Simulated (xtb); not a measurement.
## Frequency calculation, with input and output: C₂H₇AlFN (part 1 of 2)

System: C₂H₇AlFN, SMILES C[CH2][Al]([NH2])[F].
Method: GFN2-xTB (xtb 6.7.1 later snapshot).

The geometry was optimised with GFN2-xTB.

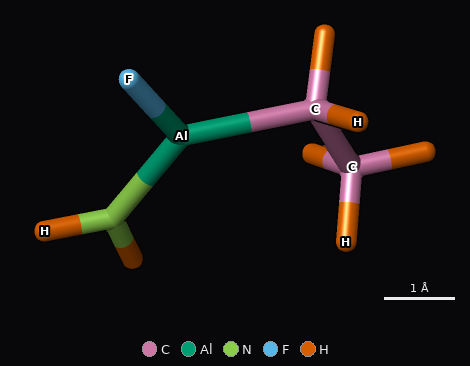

**Figure 1.** The structure (stick view, seen at a tilt). Sticks mark near contacts. Bond lengths as drawn: Al–C 2.00 Å, Al–F 1.66 Å, Al–N 1.78 Å, C–C 1.53 Å, C–H 1.09 to 1.10 Å and H–N 1.01 Å.

### Input (start.xyz)
```
12

C     -0.59706500     0.72253600     1.31592300
C      0.54827700     1.02704400     0.34524100
Al     0.71150500    -0.36015500    -1.08604900
N     -0.34218100    -1.78353000    -1.22398000
F      1.89727900    -0.19679300    -2.23040000
H     -0.67013100     1.48892300     2.08840700
H     -0.44402100    -0.23796800     1.80377600
H     -1.54808400     0.67967400     0.78893600
H      1.48766700     1.10951700     0.90581200
H      0.39427600     2.01803900    -0.09940200
H     -0.25092200    -2.47995500    -1.95243000
H     -1.10950100    -2.04233100    -0.62183300
```

### File .CHRG
```
0
```

### File .UHF
```
0
```

Run on 1 thread of Arm Neoverse N1, 24 GiB of memory available, shared host.

Launched with:
```bash
xtb start.xyz --hess --raman --ptb > xtb.out
```

### Output
```
* xtb version 6.7.1
   ID    Z sym.   atoms
    1    6 C      1, 2
    2   13 Al     3
    3    7 N      4
    4    9 F      5
    5    1 H      6-12

           -------------------------------------------------
          |                Calculation Setup                |
           -------------------------------------------------

          program call               : xtb start.xyz --hess --raman --ptb
          coordinate file            : start.xyz
          omp threads                :                     1

           -------------------------------------------------
          |                 G F N 2 - x T B                 |
           -------------------------------------------------

      * Hamiltonian:
        H0-scaling (s, p, d)           1.850000    2.230000    2.230000
        zeta-weighting                 0.500000
      * Dispersion:
        s8                             2.700000
        a1                             0.520000
        a2                             5.000000
        s9                             5.000000
      * Repulsion:
        kExp                           1.500000    1.000000
        rExp                           1.000000
      * Coulomb:
        alpha                          2.000000
        third order                    shell-resolved
        anisotropic                    true
        a3                             3.000000
        a5                             4.000000
        cn-shift                       1.200000
        cn-exp                         4.000000
        max-rad                        5.000000

          ...................................................
          :                      SETUP                      :
          :.................................................:
          :  # basis functions                  33          :
          :  # atomic orbitals                  32          :
          :  # shells                           18          :
          :  # electrons                        30          :
          :  max. iterations                   250          :
          :  Hamiltonian                  GFN2-xTB          :
          :  restarted?                      false          :
          :  GBSA solvation                  false          :
          :  PC potential                    false          :
          :  electronic temp.          300.0000000     K    :
          :  accuracy                    1.0000000          :
          :  -> integral cutoff          0.2500000E+02      :
          :  -> integral neglect         0.1000000E-07      :
          :  -> SCF convergence          0.1000000E-05 Eh   :
          :  -> wf. convergence          0.1000000E-03 e    :
          :  Broyden damping             0.4000000          :
          :  net charge                          0          :
          :  unpaired electrons                  0          :
          ...................................................

 iter      E             dE          RMSdq      gap      omega  full diag
   1    -16.7730145 -0.167730E+02  0.113E+01    3.80       0.0  T
   2    -16.8144850 -0.414705E-01  0.552E+00    4.55       1.0  T
   3    -16.8224557 -0.797073E-02  0.380E+00    3.85       1.0  T
   4    -16.8340249 -0.115692E-01  0.809E-01    4.14       1.0  T
   5    -16.8350116 -0.986760E-03  0.459E-01    4.27       1.0  T
   6    -16.8355925 -0.580832E-03  0.159E-01    4.28       1.0  T
   7    -16.8356176 -0.251133E-04  0.107E-01    4.25       1.0  T
   8    -16.8356412 -0.236571E-04  0.409E-02    4.26       1.0  T
   9    -16.8356417 -0.500327E-06  0.776E-03    4.27       3.7  T
  10    -16.8356418 -0.469041E-07  0.413E-03    4.27       7.0  T
  11    -16.8356418 -0.489421E-08  0.212E-03    4.27      13.6  T
  12    -16.8356418 -0.153777E-07  0.564E-04    4.27      51.2  T
  13    -16.8356418 -0.215583E-08  0.144E-04    4.27     200.7  T

   *** convergence criteria satisfied after 13 iterations ***

         #    Occupation            Energy/Eh            Energy/eV
      -------------------------------------------------------------
         1        2.0000           -0.7763579             -21.1258
       ...           ...                  ...                  ...
         9        2.0000           -0.4788996             -13.0315
        10        2.0000           -0.4771457             -12.9838
        11        2.0000           -0.4581760             -12.4676
        12        2.0000           -0.4528768             -12.3234
        13        2.0000           -0.4360603             -11.8658
        14        2.0000           -0.3860496             -10.5049
        15        2.0000           -0.3829842             -10.4215 (HOMO)
        16                         -0.2262196              -6.1557 (LUMO)
        17                         -0.1313894              -3.5753
        18                         -0.0626915              -1.7059
        19                         -0.0187460              -0.5101
        20                         -0.0140609              -0.3826
       ...                                ...                  ...
        32                          1.0729688              29.1970
      -------------------------------------------------------------
                  HL-Gap            0.1567646 Eh            4.2658 eV
             Fermi-level           -0.3046019 Eh           -8.2886 eV

 SCC (total)                   0 d,  0 h,  0 min,  0.008 sec
 SCC setup                      ...        0 min,  0.000 sec (  1.129%)
 Dispersion                     ...        0 min,  0.000 sec (  0.724%)
 classical contributions        ...        0 min,  0.000 sec (  0.143%)
 integral evaluation            ...        0 min,  0.001 sec ( 12.458%)
 iterations                     ...        0 min,  0.005 sec ( 56.199%)
 molecular gradient             ...        0 min,  0.002 sec ( 27.299%)
 printout                       ...        0 min,  0.000 sec (  1.683%)

         :::::::::::::::::::::::::::::::::::::::::::::::::::::
         ::                     SUMMARY                     ::
         :::::::::::::::::::::::::::::::::::::::::::::::::::::
         :: total energy             -16.663877335271 Eh    ::
         :: gradient norm              0.000069574038 Eh/a0 ::
         :: HOMO-LUMO gap              4.265780538442 eV    ::
         ::.................................................::
         :: SCC energy               -16.835630942063 Eh    ::
         :: -> isotropic ES            0.057097110316 Eh    ::
         :: -> anisotropic ES          0.004402109803 Eh    ::
         :: -> anisotropic XC          0.003188644174 Eh    ::
         :: -> dispersion             -0.005344446547 Eh    ::
         :: repulsion energy           0.171753606793 Eh    ::
         :: add. restraining           0.000000000000 Eh    ::
         :: total charge               0.000000000000 e     ::
         :::::::::::::::::::::::::::::::::::::::::::::::::::::

           -------------------------------------------------
          |                Numerical Hessian                |
           -------------------------------------------------
step length          :   0.00500
SCC accuracy         :   0.30000
Hessian scale factor :   1.00000
frozen atoms in %    :   0.00000    0
RMS gradient         :   0.00007
estimated CPU  time      0.01 min
Hessian matrix computed using GFN2-xTB.

           -------------------------------------------------
          |                      P T B                      |
           -------------------------------------------------

                              @@@ @

Calculating vibrational intensities using PTB ...
estimated CPU  time      0.07 min
... done.

writing file <hessian>, containing the non-mass-weighted Hessian matrix in atomic units (Eₕ/Bohr²).

 projected vibrational frequencies (cm⁻¹)
eigval :       -0.00    -0.00    -0.00     0.00     0.00     0.00
eigval :       35.62    86.46   155.84   163.08   236.34   237.16
eigval :      257.41   382.97   496.38   529.12   592.95   758.12
eigval :      839.36   914.96   979.53  1048.73  1211.83  1218.67
eigval :     1409.47  1458.49  1474.13  1499.91  1505.48  2888.07
eigval :     2911.81  2990.99  3018.33  3026.99  3417.33  3461.41
           -------------------------------------------------
          |                Property Printout                |
           -------------------------------------------------

    * Orbital Energies and Occupations

         #    Occupation            Energy/Eh            Energy/eV
      -------------------------------------------------------------
         1        2.0000           -0.7763577             -21.1258
       ...           ...                  ...                  ...
         3        2.0000           -0.5861213             -15.9492
         4        2.0000           -0.5602665             -15.2456
         5        2.0000           -0.5054613             -13.7543
         6        2.0000           -0.5032533             -13.6942
         7        2.0000           -0.4959152             -13.4945
         8        2.0000           -0.4826697             -13.1341
         9        2.0000           -0.4788994             -13.0315
        10        2.0000           -0.4771456             -12.9838
        11        2.0000           -0.4581762             -12.4676
        12        2.0000           -0.4528768             -12.3234
        13        2.0000           -0.4360605             -11.8658
        14        2.0000           -0.3860495             -10.5049
        15        2.0000           -0.3829842             -10.4215 (HOMO)
        16                         -0.2262185              -6.1557 (LUMO)
        17                         -0.1313885              -3.5753
        18                         -0.0626907              -1.7059
        19                         -0.0187451              -0.5101
        20                         -0.0140599              -0.3826
        21                          0.0167450               0.4557
        22                          0.0805607               2.1922
        23                          0.1575621               4.2875
        24                          0.1701590               4.6303
        25                          0.1770443               4.8176
        26                          0.1893152               5.1515
       ...                                ...                  ...
        32                          1.0729695              29.1970
      -------------------------------------------------------------
                  HL-Gap            0.1567657 Eh            4.2658 eV
             Fermi-level           -0.3046013 Eh           -8.2886 eV

     #   Z          covCN         q      C6AA      α(0)
     1   6          3.776    -0.100    22.433     6.748
     2   6          3.657    -0.143    23.590     6.971
     3  13          2.321     0.373   106.881    22.069
     4   7          2.504    -0.414    30.810     8.243
     5   9          0.672    -0.279    12.101     4.106
     6   1          0.924     0.035     2.523     2.484
     7   1          0.925     0.037     2.490     2.468
     8   1          0.925     0.037     2.490     2.468
     9   1          0.924     0.054     2.268     2.355
    10   1          0.924     0.054     2.267     2.355
    11   1          0.861     0.178     1.225     1.734
    12   1          0.861     0.168     1.287     1.777

 Mol. C6AA /au·bohr⁶  :       1464.953730
 Mol. C8AA /au·bohr⁸  :      49834.919377
 Mol. α(0) /au        :         63.778569

Wiberg/Mayer (AO) data.
largest (>0.10) Wiberg bond orders for each atom

 ---------------------------------------------------------------------------
     #   Z sym  total        # sym  WBO       # sym  WBO       # sym  WBO
 ---------------------------------------------------------------------------
     1   6      3.997 --     2      1.004     8      0.983     7      0.983
                             6      0.983
     2   6      3.961 --     1      1.004     3      0.993     9      0.926
                            10      0.926
     3  13      3.752 --     4      1.292     5      1.205     2      0.993
     4   7      3.241 --     3      1.292    12      0.931    11      0.918
     5   9      1.274 --     3      1.205
     6   1      0.998 --     1      0.983
     7   1      0.999 --     1      0.983
     8   1      0.999 --     1      0.983
     9   1      0.997 --     2      0.926
    10   1      0.997 --     2      0.926
    11   1      0.968 --     4      0.918
    12   1      0.972 --     4      0.931
```

The xtb run behind this (12 atoms in its input) took 4.9 s of wall time on one thread of Arm Neoverse N1. The machine was shared with other jobs.
